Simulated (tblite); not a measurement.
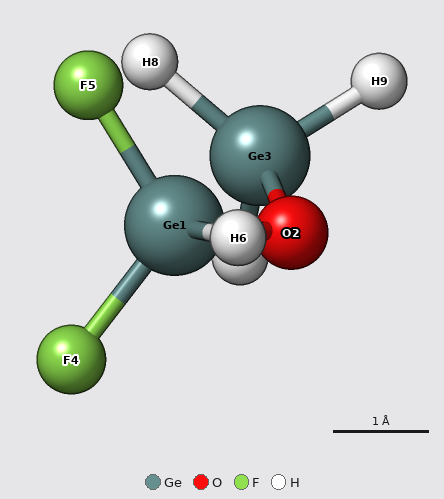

Figure 1. The structure as given in the input (ball-and-stick view, seen at an oblique angle; atoms are numbered from 1 in the order of the input). Sticks mark near contacts. Bond lengths as drawn: F–Ge 1.73 to 1.79 Å, Ge–H 1.52 to 1.57 Å and Ge–O 1.73 to 1.76 Å.

**Ge2H4OF2: geometry relaxation**

- system: Ge2H4OF2, SMILES [F][GeH]([F])[O][GeH3]
- method: GFN2-xTB geometry optimisation, gas phase (tblite 0.8.0)

### The program's output
```
step      E/eV     max force
  0    -531.73527    1.845
  1    -531.84818    1.224
  2    -531.96707    0.724
  3    -531.99112    0.639
  4    -532.04494    0.465
  5    -532.05610    0.404
  6    -532.06702    0.219
  7    -532.07042    0.180
  8    -532.07599    0.195
  9    -532.08020    0.227
 10    -532.08410    0.175
 11    -532.08725    0.159
 12    -532.09068    0.214
 13    -532.09472    0.218
 14    -532.09892    0.188
 15    -532.10167    0.148
 16    -532.10339    0.118
 17    -532.10560    0.211
 18    -532.10937    0.319
 19    -532.11448    0.325
 20    -532.11846    0.184
 21    -532.12060    0.143
 22    -532.12233    0.135
 23    -532.12427    0.228
 24    -532.12745    0.291
 25    -532.13134    0.257
 26    -532.13448    0.133
 27    -532.13645    0.109
 28    -532.13762    0.081
 29    -532.13818    0.060
 30    -532.13854    0.044
 31    -532.13884    0.039
 32    -532.13917    0.050
 33    -532.13957    0.059
 34    -532.13998    0.058
 35    -532.14025    0.035
 36    -532.14037    0.023
 37    -532.14043    0.019
 38    -532.14048    0.024
 39    -532.14055    0.030
 40    -532.14067    0.033
 41    -532.14081    0.029
 42    -532.14092    0.023
 43    -532.14100    0.022
 44    -532.14106    0.023
 45    -532.14112    0.024
 46    -532.14122    0.025
 47    -532.14138    0.040
 48    -532.14165    0.070
 49    -532.14210    0.088
 50    -532.14264    0.073
 51    -532.14300    0.052
 52    -532.14317    0.039
 53    -532.14330    0.034
 54    -532.14350    0.058
 55    -532.14383    0.076
 56    -532.14420    0.069
 57    -532.14441    0.033
 58    -532.14446    0.007
```

### Trajectory as extended XYZ (Å, eV, eV/Å), 24 of the 30 frames kept, from step=0 to step=58
```
9
Properties=species:S:1:pos:R:3:forces:R:3 step=0 energy=-531.73527
Ge    1.4656    0.0592   -0.3535    1.4920  -0.9680   0.4950
O     0.1732   -0.7933    0.4293    0.2470   0.6460  -0.5660
Ge   -1.4583   -0.1813    0.1849   -1.6600   0.1110   0.3890
F     2.1365    1.3051    0.7350   -0.4280  -0.3050  -0.5230
F     1.0826    0.7324   -1.9030   -0.1400   0.1540   0.2210
H     2.6501   -0.9311   -0.6094   -0.6560   0.5670   0.1470
H    -1.9705    0.4371    1.5100    0.4110  -0.1460  -0.4240
H    -1.6138    0.8007   -0.9711    0.2590  -0.1270   0.2160
H    -2.3840   -1.3716   -0.1025    0.4740   0.0670   0.0470
9
Properties=species:S:1:pos:R:3:forces:R:3 step=2 energy=-531.96707
Ge    1.5384    0.0103   -0.3305   -0.6070   0.3060   0.0190
O     0.1800   -0.7510    0.3939   -0.2790   0.5240  -0.3830
Ge   -1.5395   -0.1733    0.2013    0.1350   0.1400  -0.2930
F     2.1120    1.2870    0.7037   -0.1480  -0.1060  -0.2600
F     1.0775    0.7381   -1.8810    0.1310  -0.0970   0.5880
H     2.6191   -0.9037   -0.6017    0.5570  -0.4520  -0.0940
H    -1.9479    0.4307    1.4906    0.0840   0.1230   0.2710
H    -1.5993    0.7924   -0.9565    0.0630  -0.0650   0.1690
H    -2.3588   -1.3732   -0.1002    0.0640  -0.3720  -0.0170
9
Properties=species:S:1:pos:R:3:forces:R:3 step=6 energy=-532.06702
Ge    1.5393   -0.0110   -0.3288    0.0130  -0.1380   0.0350
O     0.1289   -0.6689    0.3325    0.0380  -0.1110   0.0320
Ge   -1.5738   -0.1632    0.1910   -0.0910   0.0460  -0.0040
F     2.0833    1.2791    0.6596    0.0320   0.0920  -0.0070
F     1.0906    0.7413   -1.8031    0.0500   0.1710  -0.1210
H     2.6543   -0.9350   -0.6010    0.0000  -0.1000   0.0730
H    -1.9220    0.4417    1.5130    0.0170  -0.0040   0.0400
H    -1.5901    0.7970   -0.9444   -0.1560   0.1270  -0.0850
H    -2.3290   -1.4236   -0.0992    0.0970  -0.0840   0.0360
9
Properties=species:S:1:pos:R:3:forces:R:3 step=8 energy=-532.07599
Ge    1.5426   -0.0256   -0.3297   -0.0990   0.1580   0.0560
O     0.1200   -0.6681    0.3282    0.1370  -0.0970  -0.0040
Ge   -1.5826   -0.1603    0.1908   -0.0690   0.1170  -0.1120
F     2.0828    1.2873    0.6542   -0.0070  -0.0760  -0.0890
F     1.0971    0.7560   -1.8018    0.0920   0.0610  -0.0130
H     2.6585   -0.9475   -0.5943    0.0170  -0.1220   0.0610
H    -1.9173    0.4431    1.5200    0.0040  -0.0190   0.0020
H    -1.6027    0.8103   -0.9519   -0.1590  -0.0050   0.0590
H    -2.3169   -1.4378   -0.0960    0.0830  -0.0180   0.0400
9
Properties=species:S:1:pos:R:3:forces:R:3 step=10 energy=-532.08410
Ge    1.5419   -0.0318   -0.3290   -0.0060   0.1700  -0.0410
O     0.1179   -0.6747    0.3242    0.0150   0.0070  -0.0610
Ge   -1.5945   -0.1513    0.1848    0.0640  -0.0030  -0.0340
F     2.0826    1.2918    0.6436   -0.0110  -0.1090  -0.0750
F     1.1104    0.7758   -1.8019    0.1030  -0.0340   0.0780
H     2.6616   -0.9674   -0.5823   -0.0930  -0.0180   0.0710
H    -1.9125    0.4431    1.5269   -0.0020  -0.0310  -0.0630
H    -1.6276    0.8248   -0.9571   -0.1310  -0.0510   0.0920
H    -2.2984   -1.4530   -0.0897    0.0620   0.0690   0.0330
9
Properties=species:S:1:pos:R:3:forces:R:3 step=12 energy=-532.09068
Ge    1.5416   -0.0267   -0.3307    0.0550  -0.0770  -0.0840
O     0.1184   -0.6790    0.3161   -0.0740   0.1060  -0.1050
Ge   -1.5993   -0.1452    0.1787    0.1540  -0.1180   0.0920
F     2.0821    1.2883    0.6307    0.0370   0.0230   0.0360
F     1.1280    0.7892   -1.7979    0.0710  -0.0210   0.0210
H     2.6559   -0.9831   -0.5674   -0.1560   0.0590   0.0680
H    -1.9089    0.4405    1.5270   -0.0050  -0.0210  -0.0720
H    -1.6567    0.8325   -0.9544   -0.0950  -0.0170   0.0330
H    -2.2797   -1.4592   -0.0824    0.0140   0.0670   0.0110
9
Properties=species:S:1:pos:R:3:forces:R:3 step=16 energy=-532.10339
Ge    1.5457   -0.0270   -0.3428    0.0250   0.0840   0.0260
O     0.1122   -0.6660    0.2790    0.0310   0.0570  -0.0530
Ge   -1.5877   -0.1480    0.1788   -0.0890   0.0120  -0.0030
F     2.0892    1.2868    0.6148    0.0430   0.0230   0.0810
F     1.1756    0.8134   -1.7930    0.0330  -0.0030  -0.1130
H     2.6238   -1.0107   -0.5279    0.0460  -0.0820  -0.0040
H    -1.9024    0.4334    1.5188    0.0030   0.0190   0.0590
H    -1.7306    0.8408   -0.9405   -0.0150  -0.0540   0.0310
H    -2.2443   -1.4653   -0.0677   -0.0770  -0.0560  -0.0230
9
Properties=species:S:1:pos:R:3:forces:R:3 step=18 energy=-532.10937
Ge    1.5538   -0.0245   -0.3466    0.0690   0.3090  -0.0360
O     0.1095   -0.6459    0.2509    0.0180  -0.0240   0.0210
Ge   -1.5904   -0.1519    0.1829   -0.1960   0.0110  -0.0420
F     2.1000    1.2935    0.6227    0.0000  -0.0980  -0.0060
F     1.2016    0.8235   -1.8073    0.0780  -0.0670  -0.0070
H     2.6122   -1.0312   -0.5102    0.0760  -0.0780  -0.0150
H    -1.8989    0.4332    1.5226    0.0110  -0.0010   0.0740
H    -1.7654    0.8367   -0.9303   -0.0090  -0.0400   0.0060
H    -2.2409   -1.4760   -0.0651   -0.0470  -0.0130   0.0040
9
Properties=species:S:1:pos:R:3:forces:R:3 step=20 energy=-532.11846
Ge    1.5759   -0.0027   -0.3573    0.0490   0.1590  -0.0790
O     0.1055   -0.6060    0.1936   -0.0260  -0.0230   0.0640
Ge   -1.6088   -0.1592    0.1888   -0.1210  -0.0100  -0.0260
F     2.1217    1.2999    0.6359   -0.0060  -0.1170  -0.0500
F     1.2627    0.8411   -1.8352    0.1320  -0.0860   0.0700
H     2.5896   -1.0761   -0.4729    0.0020   0.0910  -0.0230
H    -1.8905    0.4313    1.5340    0.0140  -0.0470   0.0650
H    -1.8407    0.8272   -0.9094   -0.0200   0.0120  -0.0650
H    -2.2340   -1.4981   -0.0580   -0.0240   0.0200   0.0430
9
Properties=species:S:1:pos:R:3:forces:R:3 step=22 energy=-532.12233
Ge    1.5842    0.0105   -0.3637   -0.0670  -0.1160   0.0080
O     0.1041   -0.5934    0.1781   -0.0290   0.0390   0.0280
Ge   -1.6201   -0.1615    0.1895    0.0180   0.0190   0.0110
F     2.1286    1.2954    0.6375    0.0290  -0.0120   0.0050
F     1.2900    0.8420   -1.8410    0.1150  -0.0100  -0.0260
H     2.5812   -1.0836   -0.4622   -0.0070   0.1320  -0.0300
H    -1.8870    0.4274    1.5402    0.0080  -0.0580   0.0370
H    -1.8662    0.8240   -0.9056   -0.0280   0.0210  -0.0710
H    -2.2333   -1.5034   -0.0532   -0.0390  -0.0150   0.0390
9
Properties=species:S:1:pos:R:3:forces:R:3 step=26 energy=-532.13448
Ge    1.5900    0.0263   -0.3799   -0.0710  -0.0640   0.0920
O     0.0827   -0.5313    0.1266   -0.0710   0.0500  -0.0300
Ge   -1.6562   -0.1616    0.1936    0.0340   0.0410  -0.0140
F     2.1638    1.2774    0.6463   -0.0170   0.0290   0.0060
F     1.4302    0.8461   -1.8770    0.0220   0.0320  -0.0560
H     2.5579   -1.0805   -0.4332    0.1010  -0.0450  -0.0390
H    -1.8719    0.3946    1.5746   -0.0160  -0.0370  -0.0880
H    -1.9716    0.8153   -0.9094    0.0010  -0.0790   0.1010
H    -2.2433   -1.5290   -0.0221    0.0180   0.0740   0.0280
9
Properties=species:S:1:pos:R:3:forces:R:3 step=28 energy=-532.13762
Ge    1.5924    0.0269   -0.3813    0.0380   0.0380  -0.0220
O     0.0688   -0.4973    0.0942   -0.0150  -0.0240   0.0020
Ge   -1.6654   -0.1617    0.1958   -0.0440  -0.0040  -0.0130
F     2.1738    1.2749    0.6485   -0.0370  -0.0010   0.0000
F     1.4799    0.8517   -1.8882    0.0190  -0.0240   0.0290
H     2.5520   -1.0907   -0.4199    0.0590  -0.0280  -0.0310
H    -1.8661    0.3839    1.5788   -0.0260  -0.0100  -0.0330
H    -2.0134    0.8055   -0.8976   -0.0200  -0.0200   0.0430
H    -2.2407   -1.5359   -0.0109    0.0270   0.0720   0.0260
9
Properties=species:S:1:pos:R:3:forces:R:3 step=30 energy=-532.13854
Ge    1.5958    0.0280   -0.3832    0.0330  -0.0070  -0.0280
O     0.0632   -0.4849    0.0792    0.0240  -0.0250  -0.0030
Ge   -1.6709   -0.1615    0.1958   -0.0050   0.0030   0.0030
F     2.1753    1.2738    0.6475   -0.0300   0.0110   0.0180
F     1.5024    0.8546   -1.8898    0.0170  -0.0270   0.0200
H     2.5507   -1.0979   -0.4138    0.0230   0.0080  -0.0280
H    -1.8647    0.3791    1.5779   -0.0290   0.0110   0.0120
H    -2.0352    0.8018   -0.8896   -0.0300   0.0200  -0.0040
H    -2.2351   -1.5356   -0.0043   -0.0020   0.0070   0.0110
9
Properties=species:S:1:pos:R:3:forces:R:3 step=32 energy=-532.13917
Ge    1.5980    0.0274   -0.3855    0.0050  -0.0330   0.0250
O     0.0622   -0.4839    0.0756    0.0290  -0.0020  -0.0240
Ge   -1.6740   -0.1599    0.1952    0.0440   0.0160   0.0180
F     2.1731    1.2732    0.6480   -0.0280   0.0070   0.0160
F     1.5152    0.8532   -1.8897    0.0050  -0.0070  -0.0170
H     2.5543   -1.0979   -0.4155    0.0130   0.0100  -0.0220
H    -1.8672    0.3763    1.5784   -0.0240   0.0240   0.0190
H    -2.0468    0.8020   -0.8878   -0.0220   0.0240  -0.0090
H    -2.2334   -1.5331    0.0008   -0.0230  -0.0380  -0.0050
9
Properties=species:S:1:pos:R:3:forces:R:3 step=36 energy=-532.14037
Ge    1.6033    0.0222   -0.3830   -0.0060   0.0100   0.0030
O     0.0662   -0.4893    0.0740   -0.0060  -0.0060  -0.0110
Ge   -1.6702   -0.1569    0.1974    0.0000  -0.0130  -0.0020
F     2.1596    1.2750    0.6548   -0.0170  -0.0160  -0.0010
F     1.5205    0.8441   -1.8907    0.0050  -0.0020  -0.0040
H     2.5709   -1.0932   -0.4313   -0.0030   0.0100   0.0060
H    -1.8785    0.3804    1.5804    0.0130   0.0160  -0.0010
H    -2.0513    0.8052   -0.8864    0.0070   0.0030   0.0120
H    -2.2392   -1.5302    0.0042    0.0070  -0.0010  -0.0010
9
Properties=species:S:1:pos:R:3:forces:R:3 step=38 energy=-532.14048
Ge    1.6042    0.0229   -0.3830   -0.0080  -0.0020  -0.0230
O     0.0650   -0.4857    0.0681   -0.0040  -0.0160  -0.0030
Ge   -1.6704   -0.1579    0.1979   -0.0130   0.0000  -0.0020
F     2.1587    1.2738    0.6549   -0.0080   0.0020   0.0150
F     1.5256    0.8446   -1.8914    0.0080  -0.0050   0.0000
H     2.5695   -1.0946   -0.4289   -0.0030   0.0110   0.0060
H    -1.8772    0.3814    1.5808    0.0140   0.0090  -0.0030
H    -2.0560    0.8048   -0.8837    0.0060   0.0020   0.0080
H    -2.2380   -1.5319    0.0049    0.0080   0.0000   0.0020
9
Properties=species:S:1:pos:R:3:forces:R:3 step=40 energy=-532.14067
Ge    1.6049    0.0239   -0.3854   -0.0100  -0.0160  -0.0220
O     0.0623   -0.4811    0.0559   -0.0050  -0.0200  -0.0010
Ge   -1.6726   -0.1593    0.1985   -0.0100   0.0200   0.0060
F     2.1554    1.2711    0.6567   -0.0020   0.0190   0.0270
F     1.5400    0.8451   -1.8937    0.0050   0.0010  -0.0090
H     2.5671   -1.0958   -0.4240    0.0020   0.0040   0.0030
H    -1.8735    0.3837    1.5816    0.0170  -0.0040  -0.0070
H    -2.0680    0.8051   -0.8779    0.0050  -0.0010  -0.0010
H    -2.2342   -1.5353    0.0079    0.0010  -0.0040   0.0030
9
Properties=species:S:1:pos:R:3:forces:R:3 step=42 energy=-532.14092
Ge    1.6038    0.0234   -0.3888   -0.0030  -0.0010   0.0100
O     0.0598   -0.4833    0.0456   -0.0080  -0.0100  -0.0080
Ge   -1.6744   -0.1595    0.1994    0.0020   0.0150   0.0080
F     2.1476    1.2689    0.6616   -0.0090   0.0090   0.0100
F     1.5528    0.8442   -1.8972   -0.0040   0.0070  -0.0130
H     2.5679   -1.0939   -0.4215    0.0070  -0.0080   0.0020
H    -1.8689    0.3883    1.5816    0.0190  -0.0140  -0.0030
H    -2.0764    0.8071   -0.8721    0.0040  -0.0040  -0.0130
H    -2.2307   -1.5380    0.0110   -0.0090   0.0060   0.0070
9
Properties=species:S:1:pos:R:3:forces:R:3 step=46 energy=-532.14122
Ge    1.5995    0.0214   -0.3865    0.0080  -0.0010  -0.0120
O     0.0603   -0.5002    0.0515    0.0150   0.0020  -0.0150
Ge   -1.6715   -0.1577    0.2000    0.0080  -0.0070  -0.0170
F     2.1345    1.2697    0.6672   -0.0110   0.0010  -0.0050
F     1.5385    0.8410   -1.8985   -0.0040  -0.0020   0.0240
H     2.5761   -1.0865   -0.4281   -0.0080   0.0040   0.0090
H    -1.8634    0.3929    1.5799    0.0110  -0.0060   0.0130
H    -2.0581    0.8101   -0.8762   -0.0020  -0.0050  -0.0070
H    -2.2346   -1.5334    0.0102   -0.0160   0.0130   0.0110
9
Properties=species:S:1:pos:R:3:forces:R:3 step=48 energy=-532.14165
Ge    1.5980    0.0214   -0.3864    0.0040  -0.0430  -0.0550
O     0.0570   -0.5089    0.0348    0.0340  -0.0040  -0.0110
Ge   -1.6705   -0.1570    0.2000    0.0110   0.0220  -0.0210
F     2.1142    1.2678    0.6745    0.0050   0.0310   0.0130
F     1.5442    0.8400   -1.9006    0.0000  -0.0030   0.0410
H     2.5809   -1.0827   -0.4252   -0.0220   0.0200   0.0130
H    -1.8467    0.3953    1.5818    0.0060  -0.0030   0.0060
H    -2.0574    0.8111   -0.8767   -0.0080  -0.0110   0.0080
H    -2.2383   -1.5297    0.0174   -0.0310  -0.0090   0.0070
9
Properties=species:S:1:pos:R:3:forces:R:3 step=50 energy=-532.14264
Ge    1.5977    0.0209   -0.3937   -0.0060  -0.0570  -0.0450
O     0.0479   -0.5219   -0.0264    0.0260  -0.0130   0.0000
Ge   -1.6688   -0.1542    0.1994    0.0160   0.0410  -0.0050
F     2.0635    1.2637    0.6941    0.0200   0.0410   0.0080
F     1.5818    0.8417   -1.9060    0.0100   0.0120   0.0320
H     2.5855   -1.0791   -0.4069   -0.0150   0.0220   0.0090
H    -1.8000    0.3988    1.5878    0.0050   0.0030  -0.0230
H    -2.0813    0.8119   -0.8709   -0.0070  -0.0160   0.0270
H    -2.2451   -1.5245    0.0421   -0.0490  -0.0330  -0.0030
9
Properties=species:S:1:pos:R:3:forces:R:3 step=52 energy=-532.14317
Ge    1.5979    0.0196   -0.4000    0.0010  -0.0010   0.0090
O     0.0436   -0.5251   -0.0623   -0.0060  -0.0190   0.0060
Ge   -1.6667   -0.1520    0.1984   -0.0050  -0.0100   0.0030
F     2.0413    1.2629    0.7017    0.0130   0.0100  -0.0190
F     1.6069    0.8461   -1.9066    0.0140   0.0190   0.0070
H     2.5830   -1.0799   -0.3920    0.0130   0.0010   0.0000
H    -1.7745    0.3987    1.5893    0.0090   0.0140  -0.0200
H    -2.1016    0.8105   -0.8650   -0.0020  -0.0040   0.0190
H    -2.2487   -1.5235    0.0562   -0.0370  -0.0110  -0.0060
9
Properties=species:S:1:pos:R:3:forces:R:3 step=56 energy=-532.14420
Ge    1.5954    0.0164   -0.4017    0.0010   0.0350   0.0300
O     0.0415   -0.5478   -0.0845   -0.0050   0.0000  -0.0030
Ge   -1.6632   -0.1560    0.1966   -0.0190  -0.0660   0.0070
F     2.0211    1.2681    0.7019   -0.0080  -0.0280  -0.0270
F     1.6206    0.8564   -1.9007    0.0020   0.0020   0.0010
H     2.5895   -1.0743   -0.3824    0.0170  -0.0060  -0.0040
H    -1.7445    0.4061    1.5825    0.0020   0.0100   0.0150
H    -2.1057    0.8090   -0.8578   -0.0030   0.0160  -0.0220
H    -2.2733   -1.5206    0.0656    0.0110   0.0370   0.0030
9
Properties=species:S:1:pos:R:3:forces:R:3 step=58 energy=-532.14446
Ge    1.5929    0.0147   -0.3995   -0.0010  -0.0010  -0.0020
O     0.0409   -0.5610   -0.0881    0.0010   0.0010  -0.0030
Ge   -1.6617   -0.1581    0.1962   -0.0020  -0.0040   0.0050
F     2.0074    1.2679    0.7025    0.0000  -0.0050   0.0000
F     1.6177    0.8567   -1.8974   -0.0010   0.0030  -0.0010
H     2.5972   -1.0678   -0.3845    0.0040   0.0000   0.0020
H    -1.7336    0.4098    1.5813   -0.0030   0.0020   0.0030
H    -2.0973    0.8107   -0.8597   -0.0010   0.0000  -0.0060
H    -2.2822   -1.5156    0.0688    0.0030   0.0040   0.0000
```

This output came from the following input.

### Input
```
{"job": {"kind": "relax", "xc": "GFN2-xTB", "basis": "xTB"}, "charge": 0, "multiplicity": 1}
Ge     1.465553     0.059246    -0.353542
O      0.173180    -0.793293     0.429282
Ge    -1.458288    -0.181287     0.184859
F      2.136493     1.305104     0.734965
F      1.082567     0.732434    -1.902974
H      2.650084    -0.931117    -0.609419
H     -1.970451     0.437134     1.509963
H     -1.613797     0.800713    -0.971060
H     -2.383953    -1.371624    -0.102543
```

The first line tells a small driver script what to run in tblite; the rest is the geometry in Å.

Command:
```bash
OMP_NUM_THREADS=1 python <driver script> task.json out
```

### Summary

| quantity | value |
| --- | --- |
| outcome | converged |
| total energy | −532.1445 eV |
| hardware | 1 CPU thread, shared host |
| wall time | 1.1 s |
| peak memory | 0.18 GiB |

Hardware: one thread of Arm Neoverse V2. The machine was shared with other jobs.
